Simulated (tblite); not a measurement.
# CH6BGaS (SMILES SB[CH2][GaH2]), step by step

We compute a structure relaxation (GFN1-xTB), then vibrational wavenumbers, then the charge distribution, then molecular dynamics (GFN1-xTB) of CH6BGaS. 

Program for the calculation: tblite 0.8.0.

8 further runs of the same task are left out: 2 that didn't finish, 6 set aside as unsound or not needed.

## (1) Starting point

The species is CH6BGaS (10 atoms), meant as a singlet with charge 0. SMILES: `SB[CH2][GaH2]`. Geometry: a GFN2-xTB relaxation, a rough one for these elements and not checked as a minimum. This is one conformer, not always the lowest. The run starts from this shape.

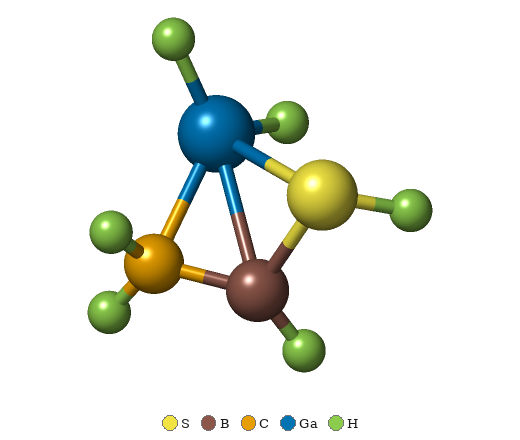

The structure, seen from a chosen angle (sulfur yellow, boron brown, carbon amber, gallium blue, hydrogen green).

## (2) A geometry optimisation at GFN1-xTB (GB ε = 4.81, born kernel p16) (run 1)

xtb_job.py

```python
import json
import numpy as np
from ase import Atom, Atoms
from tblite.ase import TBLite
from ase.units import Hartree
from ase.units import Debye
from ase.optimize import LBFGS

atoms = Atoms([
    Atom("S", (-1.074080, 0.396860, -1.368120)),
    Atom("B", (-0.903650, -0.675210, 0.144830)),
    Atom("C", (0.515610, -1.142070, 0.370420)),
    Atom("Ga", (0.958720, 0.898210, 0.094280)),
    Atom("H", (-2.087340, 1.156580, -0.960540)),
    Atom("H", (-1.793740, -0.685020, 0.900640)),
    Atom("H", (0.752510, -1.744070, 1.245450)),
    Atom("H", (1.079560, -1.510000, -0.497160)),
    Atom("H", (0.492910, 2.067620, 1.016240)),
    Atom("H", (2.059500, 1.237110, -0.946030)),
])
start = atoms.get_positions()

atoms.calc = TBLite(
    method="GFN1-xTB",
    charge=0,
    accuracy=0.1,
    solvation=("gb", 4.81, "p16"),
    verbosity=0,
)
opt = LBFGS(atoms, trajectory="opt.traj", logfile="-")
done = opt.run(fmax=0.005, steps=500)
print("converged:", done, "after", opt.nsteps, "steps")
print(f"Energy: {atoms.get_potential_energy() / Hartree:.6f} Eh")
print(f"Dipole: {np.linalg.norm(atoms.get_dipole_moment()) / Debye:.4f} D")
print("Charges:", np.round(atoms.get_charges(), 4))
print("Final positions (angstrom):")
for a in atoms:
    print(f"{a.symbol:<2} {a.x:12.6f} {a.y:12.6f} {a.z:12.6f}")
print(f"largest displacement {np.linalg.norm(atoms.positions - start, axis=1).max():.4f} angstrom")
json.dump(dict(energy=atoms.get_potential_energy(), forces=atoms.get_forces().tolist(), dipole=atoms.get_dipole_moment().tolist(), charges=atoms.get_charges().tolist(),
               symbols=atoms.get_chemical_symbols(), start=start.tolist(), final=atoms.positions.tolist(), success=bool(done)), open("results.json", "w"))
```

Run with:

```bash
$ python xtb_job.py
```

Standard output:

```text
Step     Time          Energy          fmax
LBFGS:    0 hh:mm:ss     -320.990515        0.718040
LBFGS:    1 hh:mm:ss     -321.002644        0.361287
LBFGS:    2 hh:mm:ss     -321.010036        0.279398
LBFGS:    3 hh:mm:ss     -321.017362        0.292946
LBFGS:    4 hh:mm:ss     -321.025439        0.330799
LBFGS:    5 hh:mm:ss     -321.030536        0.252314
LBFGS:    6 hh:mm:ss     -321.033016        0.122114
LBFGS:    7 hh:mm:ss     -321.034313        0.119142
LBFGS:    8 hh:mm:ss     -321.035294        0.098111
LBFGS:    9 hh:mm:ss     -321.036247        0.086790
[... 23 lines of this table left out ...]
LBFGS:   33 hh:mm:ss     -321.043278        0.020956
LBFGS:   34 hh:mm:ss     -321.043301        0.014568
LBFGS:   35 hh:mm:ss     -321.043311        0.007128
LBFGS:   36 hh:mm:ss     -321.043314        0.004991
converged: True after 36 steps
Energy: -11.798124 Eh
Dipole: 1.8692 D
Charges: [-0.1437  0.2104 -0.2658  0.2886  0.1687 -0.0872  0.0357  0.047  -0.1308
 -0.1228]
Final positions (angstrom):
S     -1.041615     0.436585    -1.374397
B     -0.864562    -0.643760     0.144885
C      0.525254    -1.145665     0.353090
Ga     0.910271     0.950704     0.078739
H     -2.141798     1.088706    -1.049494
H     -1.739747    -0.627777     0.955206
H      0.718848    -1.752110     1.236837
H      1.091662    -1.525403    -0.500197
H      0.518861     2.027485     1.116501
H      2.022827     1.191244    -0.961160
largest displacement 0.1244 angstrom
```

Wall time 0.54 s (1 thread of Intel Xeon 6975P-C (Granite Rapids), shared host).

The path in brief:

```csv
step,energy from the first frame kept (eV),largest force (eV/Å)
0,0.0000,0.7180
2,-0.0195,0.2794
4,-0.0349,0.3308
6,-0.0425,0.1221
8,-0.0448,0.0981
10,-0.0469,0.1016
12,-0.0491,0.1043
14,-0.0502,0.0722
16,-0.0511,0.0618
18,-0.0514,0.0309
20,-0.0517,0.0436
22,-0.0521,0.0390
24,-0.0523,0.0287
26,-0.0525,0.0324
28,-0.0526,0.0130
30,-0.0527,0.0208
32,-0.0527,0.0243
34,-0.0528,0.0146
36,-0.0528,0.0050
```

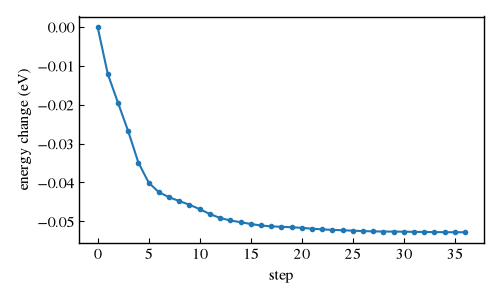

Energy along the run.

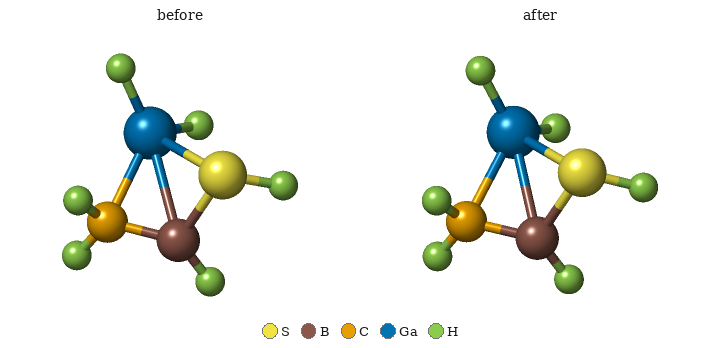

Before and after, at one scale.

After the run. Bond lengths: S1–B2 1.873 Å, B2–C3 1.492 Å, S1–Ga4 2.487 Å, C3–Ga4 2.149 Å, S1–H5 1.320 Å, B2–H6 1.193 Å, C3–H7 1.089 Å, C3–H8 1.092 Å, Ga4–H9 1.546 Å, Ga4–H10 1.542 Å. Some angles: S1–B2–C3 113.3°, B2–S1–Ga4 64.6°, B2–C3–Ga4 79.7°, S1–Ga4–C3 74.5°, S1–B2–H6 118.3°, C3–B2–H6 126.4°, B2–S1–H5 99.4°, Ga4–S1–H5 114.1°, B2–C3–H7 117.8°, B2–C3–H8 119.4°.

## (3) The harmonic vibrations at GFN1-xTB (GB ε = 4.81, born kernel p16) (run 2)

input.xyz

```xyz
10

S     -1.041615     0.436585    -1.374397
B     -0.864562    -0.643760     0.144885
C      0.525254    -1.145665     0.353090
Ga     0.910271     0.950704     0.078739
H     -2.141798     1.088706    -1.049494
H     -1.739747    -0.627777     0.955206
H      0.718848    -1.752110     1.236837
H      1.091662    -1.525403    -0.500197
H      0.518861     2.027485     1.116501
H      2.022827     1.191244    -0.961160
```

run.py

```python
import json
import numpy as np
from ase.io import read
from tblite.ase import TBLite
from ase.units import Debye
from ase.vibrations import Infrared
from ase.thermochemistry import IdealGasThermo

system = read("input.xyz")
start = system.get_positions()

system.calc = TBLite(
    method="GFN1-xTB",
    charge=0,
    accuracy=0.01,
    solvation=("gb", 4.81, "p16"),
    verbosity=0,
)
print(f"E: {system.get_potential_energy():.6f} eV")
print(f"Dipole: {np.linalg.norm(system.get_dipole_moment()) / Debye:.4f} D")
print("Charges:", np.round(system.get_charges(), 4))
vib = Infrared(system, delta=0.005, nfree=2)
vib.run()
vib.summary()
nvib = 3 * len(system) - 6
keep = np.sort(np.argsort(np.abs(vib.get_energies()))[-nvib:])  # drop translations and rotations, keep imaginary modes
hnu = vib.get_energies()[keep]
thermo = IdealGasThermo(vib_energies=hnu, potentialenergy=system.get_potential_energy(), atoms=system, geometry="nonlinear",
                        symmetrynumber=1, spin=0.0, ignore_imag_modes=True)
G = thermo.get_gibbs_energy(temperature=500.0, pressure=100000.0)
H, S = thermo.get_enthalpy(500.0, verbose=False), thermo.get_entropy(500.0, 100000.0, verbose=False)
json.dump(dict(energy=system.get_potential_energy(), forces=system.get_forces().tolist(), dipole=system.get_dipole_moment().tolist(), charges=system.get_charges().tolist(),
               symbols=system.get_chemical_symbols(), start=start.tolist(), final=system.positions.tolist(), hnu=[[e.real, e.imag] for e in hnu], G=G, H=H, S=S, zpe=thermo.get_ZPE_correction(), intensities=vib.intensities[keep].tolist()), open("results.json", "w"))
```

Run with:

```bash
$ python run.py
```

Standard output:

```text
E: -321.043314 eV
Dipole: 1.8692 D
[... 12 lines left out ...]
Zero-point energy: 1.666 eV
Static dipole moment: 1.869 D
[... 19 lines left out ...]
Entropy components at T = 500.00 K and P = 100000.0 Pa:
=================================================
{"":15s}{"S":13s}     {"T*S:13s}
S_trans (1 bar)    0.0018694 eV/K        0.935 eV
S_rot              0.0012204 eV/K        0.610 eV
S_elec             0.0000000 eV/K        0.000 eV
S_vib              0.0010372 eV/K        0.519 eV
S (1 bar -> P)    -0.0000000 eV/K       -0.000 eV
-------------------------------------------------
S                  0.0041270 eV/K        2.064 eV
=================================================

Free energy components at T = 500.00 K and P = 100000.0 Pa:
=======================
    H       -318.904 eV
 -T*S         -2.064 eV
-----------------------
    G       -320.968 eV
=======================
```

Wall time 0.88 s (1 thread of Intel Xeon 6975P-C (Granite Rapids), shared host).

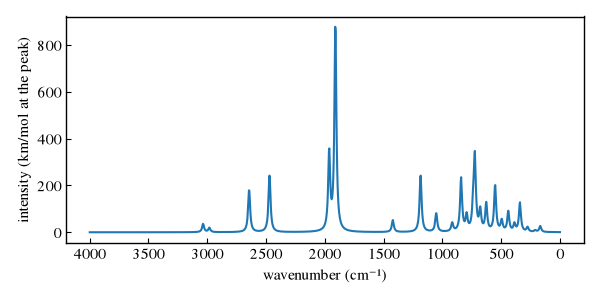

Harmonic infrared spectrum, unscaled, lines broadened by 10 cm⁻¹.

## (4) The charge distribution at GFN1-xTB (GB ε = 4.81, born kernel p16) (run 3)

molecule.xyz

```xyz
10
start geometry
S     -1.041615     0.436585    -1.374397
B     -0.864562    -0.643760     0.144885
C      0.525254    -1.145665     0.353090
Ga     0.910271     0.950704     0.078739
H     -2.141798     1.088706    -1.049494
H     -1.739747    -0.627777     0.955206
H      0.718848    -1.752110     1.236837
H      1.091662    -1.525403    -0.500197
H      0.518861     2.027485     1.116501
H      2.022827     1.191244    -0.961160
```

script.py

```python
# GFN1-xTB single point with population analysis
import json
import numpy as np
from tblite.interface import Calculator
from tblite.interface import symbols_to_numbers

symbols = list(map(str, np.loadtxt("molecule.xyz", skiprows=2, usecols=0, dtype=str, ndmin=1)))
numbers = np.array(symbols_to_numbers(symbols))
positions = np.loadtxt("molecule.xyz", skiprows=2, usecols=(1, 2, 3), ndmin=2) / 0.529177210903

tb = Calculator("GFN1-xTB", numbers, positions, charge=0, uhf=0)
tb.add("gb-solvation", 4.81, "p16")
tb.add("bond-orders")
tb.add("molecular-multipoles")
sp = tb.singlepoint()

thr = 0.2
print(f"total energy: {sp.get('energy') * 627.5095:.8f} kcal/mol")
eps = np.atleast_2d(sp.get("orbital-energies")) * 27.211386
occ = np.atleast_2d(sp.get("orbital-occupations"))
filled = occ.sum(axis=0) if eps.shape[0] == 1 else occ[0]
homo = np.nonzero(filled > 0.5)[0].max()
print("  MO   occupation   energy/eV")
for i in range(max(0, homo - 4), min(eps.shape[1], homo + 5)):
    print(f"{i + 1:4d} {filled[i]:10.4f} {eps[0, i]:12.4f}")
mu = sp.get("dipole") * 2.541746
print(f"dipole: {np.linalg.norm(mu):.4f} D, components " + " ".join(f"{c:.4f}" for c in mu))
q = sp.get("charges")
print("atom     charge    atomic energy/Eh")
for i, (s, e) in enumerate(zip(symbols, sp.get("energies"))):
    print(f"{s:<2}{i + 1:<3} {q[i]:9.4f} {e:14.6f}")
bo = sp.get("bond-orders")
bo = bo[..., 0] if bo.ndim == 3 else bo
print("Wiberg-Mayer bond orders above {}:".format(thr))
for i in range(len(symbols)):
    for k in range(i):
        if bo[i, k] > thr:
            print(f"  {symbols[k]}{k + 1}-{symbols[i]}{i + 1}  {bo[i, k]:.3f}")
print("traceless quadrupole (xx xy yy xz yz zz, e bohr^2):", np.round(sp.get("quadrupole"), 4))
out = {k: np.asarray(sp.get(k)).tolist() for k in ("energy", "gradient", "charges", "dipole", "orbital-energies", "orbital-occupations", "bond-orders", "energies", "quadrupole")}
out.update(symbols=symbols, positions=(positions * 0.529177210903).tolist())
json.dump(out, open("results.json", "w"))
```

Run with:

```bash
$ python script.py
```

Standard output:

```text
------------------------------------------------------------
  cycle        total energy    energy error   density error
------------------------------------------------------------
      1     -11.78371571129  -1.1888684E+01   4.9724429E-01
      2     -11.79703443807  -1.3318727E-02   2.8408207E-01
      3     -11.79779597686  -7.6153879E-04   4.1837963E-02
      4     -11.79810461752  -3.0864066E-04   6.7292335E-03
      5     -11.79812322228  -1.8604755E-05   1.3257715E-03
      6     -11.79812426220  -1.0399275E-06   2.0839741E-04
      7     -11.79812428907  -2.6867397E-08   2.0022217E-05
      8     -11.79812428924  -1.6659385E-10   1.0042207E-05
------------------------------------------------------------

 total:                                   0.004 sec
total energy: -7403.43507368 kcal/mol
  MO   occupation   energy/eV
   7     2.0000     -12.6841
   8     2.0000     -12.4486
   9     2.0000     -12.1916
  10     2.0000     -12.0314
  11     2.0000     -11.0437
  12     0.0000      -6.2227
  13     0.0000      -4.5682
  14     0.0000      -3.9599
  15     0.0000      -3.4909
dipole: 1.8692 D, components -1.8260 0.1197 -0.3814
atom     charge    atomic energy/Eh
S 1     -0.1437      -3.794355
B 2      0.2104      -1.389400
C 3     -0.2658      -2.167874
Ga4      0.2886      -1.356874
H 5      0.1687      -0.446449
H 6     -0.0872      -0.528958
H 7      0.0357      -0.515749
H 8      0.0470      -0.509997
H 9     -0.1308      -0.545750
H 10    -0.1228      -0.542718
Wiberg-Mayer bond orders above 0.2:
  S1-B2  0.903
  B2-C3  1.313
  S1-Ga4  0.518
  B2-Ga4  0.220
  C3-Ga4  0.622
  S1-H5  0.936
  B2-H6  0.928
  C3-H7  0.958
  C3-H8  0.929
  Ga4-H9  0.878
  Ga4-H10  0.878
traceless quadrupole (xx xy yy xz yz zz, e bohr^2): [ 3.5064 -9.0799 -1.5852  3.611  -1.2475 -1.9211]
```

Wall time 0.1 s (1 thread of Intel Xeon 6975P-C (Granite Rapids), shared host).

Atomic charges (e):

```csv
atom,Mulliken
S1,-0.144
B2,+0.210
C3,-0.266
Ga4,+0.289
H5,+0.169
H6,-0.087
H7,+0.036
H8,+0.047
H9,-0.131
H10,-0.123
```

## (5) A short trajectory at GFN1-xTB (GB ε = 4.81, born kernel p16, coupling 0.002 1/fs, Bussi dynamics, md temperature 400 K) (run 4)

input.xyz is that of step 3.

xtb_job.py

```python
# GFN1-xTB molecular dynamics with ASE
import json
import numpy as np
from ase.io import read
from tblite.ase import TBLite
from ase.units import Debye
from ase import units
from ase.md.velocitydistribution import MaxwellBoltzmannDistribution, Stationary, ZeroRotation
from ase.md.bussi import Bussi

mol = read("input.xyz")
start = mol.get_positions()

mol.calc = TBLite(
    method="GFN1-xTB",
    charge=0,
    multiplicity=1,
    solvation=("gb", 4.81, "p16"),
    verbosity=0,
)
MaxwellBoltzmannDistribution(mol, temperature_K=400, rng=np.random.default_rng(396))
Stationary(mol)
ZeroRotation(mol)
dyn = Bussi(mol, timestep=0.5 * units.fs, temperature_K=400, taut=500 * units.fs, rng=np.random.default_rng(396), trajectory="md.traj", logfile="-", loginterval=10)
dyn.run(400)
print(f"Potential energy: {mol.get_potential_energy():.6f} eV")
print(f"Dipole: {np.linalg.norm(mol.get_dipole_moment()) / Debye:.4f} D")
print("Charges:", np.round(mol.get_charges(), 4))
print("Final positions (angstrom):")
for a in mol:
    print(f"{a.symbol:<2} {a.x:12.6f} {a.y:12.6f} {a.z:12.6f}")
json.dump(dict(energy=mol.get_potential_energy(), forces=mol.get_forces().tolist(), dipole=mol.get_dipole_moment().tolist(), charges=mol.get_charges().tolist(),
               symbols=mol.get_chemical_symbols(), start=start.tolist(), final=mol.positions.tolist()), open("results.json", "w"))
```

Run with:

```bash
$ python xtb_job.py
```

Standard output:

```text
Time[ps]      Etot[eV]     Epot[eV]     Ekin[eV]    T[K]
0.0000        -320.6945    -321.0433       0.3488   269.8
0.0050        -320.6947    -320.9044       0.2097   162.2
0.0100        -320.6900    -320.7890       0.0990    76.6
0.0150        -320.6826    -320.8009       0.1183    91.5
0.0200        -320.6843    -320.8177       0.1334   103.2
0.0250        -320.6886    -320.9198       0.2312   178.9
0.0300        -320.6849    -320.8111       0.1262    97.6
0.0350        -320.6650    -320.8622       0.1971   152.5
0.0400        -320.6505    -320.8557       0.2052   158.7
0.0450        -320.6295    -320.8704       0.2409   186.4
[... 27 lines of this table left out ...]
0.1850        -320.6114    -320.8726       0.2612   202.1
0.1900        -320.6169    -320.8952       0.2783   215.3
0.1950        -320.6063    -320.8512       0.2449   189.4
0.2000        -320.5952    -320.7615       0.1663   128.6
Potential energy: -320.761494 eV
Dipole: 1.6512 D
Charges: [-0.1308  0.2165 -0.2826  0.2845  0.1605 -0.0841  0.0348  0.046  -0.1348
 -0.11  ]
Final positions (angstrom):
S     -1.052490     0.426544    -1.369369
B     -0.891212    -0.655977     0.085522
C      0.530273    -1.151973     0.348708
Ga     0.924208     0.958707     0.084429
H     -2.194229     1.063695    -1.027455
H     -1.615817    -0.542441     0.971787
H      0.631225    -1.670340     1.283576
H      1.035416    -1.690045    -0.402891
H      0.364412     1.957225     1.262020
H      1.857493     1.255990    -1.154023
```

It took 1.6 s on 1 thread of Intel Xeon 6975P-C (Granite Rapids), shared host.

Steps, from the record of the run:

```csv
step,potential energy change (eV),largest force (eV/Å),temperature (K)
0,0.0000,0.0050,270
20,0.2543,1.4732,77
40,0.2256,1.8283,103
60,0.2323,1.8008,98
80,0.1876,1.4189,159
100,0.1638,1.1541,189
120,0.2194,1.4402,147
140,0.1823,1.8681,194
160,0.2486,1.4912,145
180,0.1810,1.5184,192
200,0.2541,1.4404,148
220,0.2246,1.8711,193
240,0.2086,2.2909,193
260,0.2328,1.1094,171
280,0.1822,1.3838,186
300,0.2836,1.2437,132
320,0.2410,1.9155,139
340,0.2283,1.4087,154
360,0.1784,1.1116,186
380,0.1481,1.3670,215
400,0.2818,1.5645,129
```

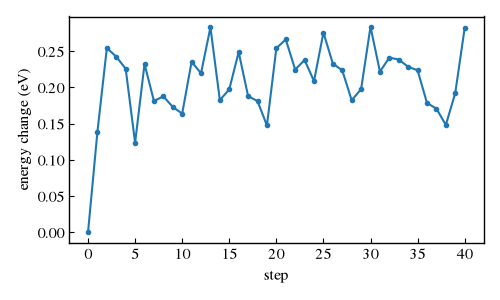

Energy along the run.

## (6) Outcome

| quantity | value |
| --- | --- |
| run 1, GFN1-xTB: total energy at the end | -11.79812 Eh |
| run 1, GFN1-xTB: dipole moment | 1.87 D |
| run 2, GFN1-xTB: largest force on an atom | 0.005 eV/Å |
| run 2, GFN1-xTB: lowest harmonic wavenumber | 168 cm⁻¹ |
| run 2, GFN1-xTB: highest harmonic wavenumber | 3036 cm⁻¹ |
| run 2, GFN1-xTB: zero-point energy | 160.6 kJ/mol |
| run 2, GFN1-xTB: ideal-gas entropy at 500 K and 100000 Pa (symmetry number 1 as used) | 95.2 cal/(mol K) |
| run 3, GFN1-xTB: HOMO energy | -11.04 eV |
| run 3, GFN1-xTB: LUMO energy | -6.22 eV |
| run 3, GFN1-xTB: HOMO–LUMO gap | 4.82 eV |
| run 4, GFN1-xTB: potential energy of the last frame | -11.78777 Eh |

The optimisation (run 1, GFN1-xTB) took 36 steps and changed the energy by -0.053 eV. Mulliken charges (run 1, GFN1-xTB) run from -0.27 on C3 to +0.29 on Ga4. All 24 modes (run 2, GFN1-xTB) are real, so the shape is a minimum at this level. Mulliken charges (run 2, GFN1-xTB) run from -0.27 on C3 to +0.29 on Ga4. Mulliken charges (run 3, GFN1-xTB) run from -0.27 on C3 to +0.29 on Ga4. Mulliken charges (run 4, GFN1-xTB) run from -0.28 on C3 to +0.28 on Ga4. The run spans only 200 fs, so it is not equilibrated: the temperature averages 168 K over its second half, against 270 K at the start, as kinetic energy flows into the vibrations of a start near a minimum.
